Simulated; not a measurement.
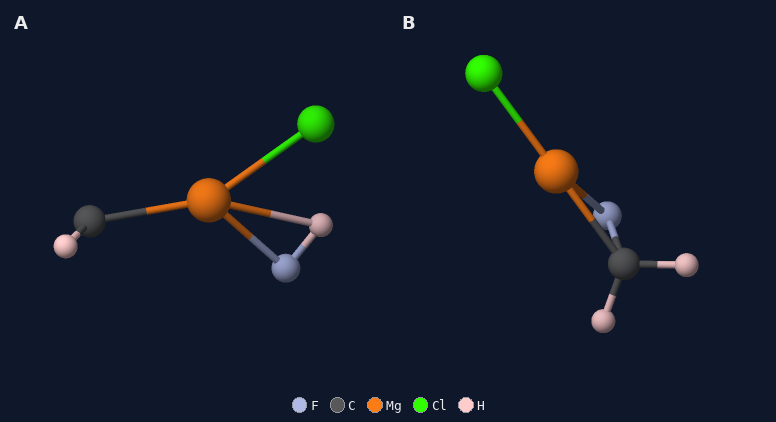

2 stationary structures of one formula. Geometries: PBE0-D4/def2-TZVP. Electronic energies: r2SCAN-D4/def2-TZVPP, without zero-point energy. No frequency run is at hand to confirm each as a minimum.

### Which is lowest in energy, and by how much?

B is lowest (Cs); A lies 3.733 eV above it (C1).

Give E(B) − E(A) in eV at these levels too: RHF-CCSD(T) (frozen core)/def2-TZVPP; r2SCAN-D4/def2-TZVPP; PBE0-D4/def2-TZVPP; PBE-D4/def2-TZVPP; B3LYP-D4/def2-TZVPP; ωB97M-V/def2-TZVPP; PBE0-D4/def2-TZVP.

| level | E(B) − E(A) (eV) |
| --- | --- |
| RHF-CCSD(T) (frozen core)/def2-TZVPP | −3.371 |
| r2SCAN-D4/def2-TZVPP | −3.733 |
| PBE0-D4/def2-TZVPP | −3.659 |
| PBE-D4/def2-TZVPP | −3.667 |
| B3LYP-D4/def2-TZVPP | −3.511 |
| ωB97M-V/def2-TZVPP | −3.497 |
| PBE0-D4/def2-TZVP | −3.703 |

Time and hardware: 14 timed runs behind this (inputs of 6 atoms) took 1.8 to 68 s of wall time each (median 4.5 s), on 2 threads of Arm Neoverse V2. The hosts were shared with other jobs. The program was a development build.
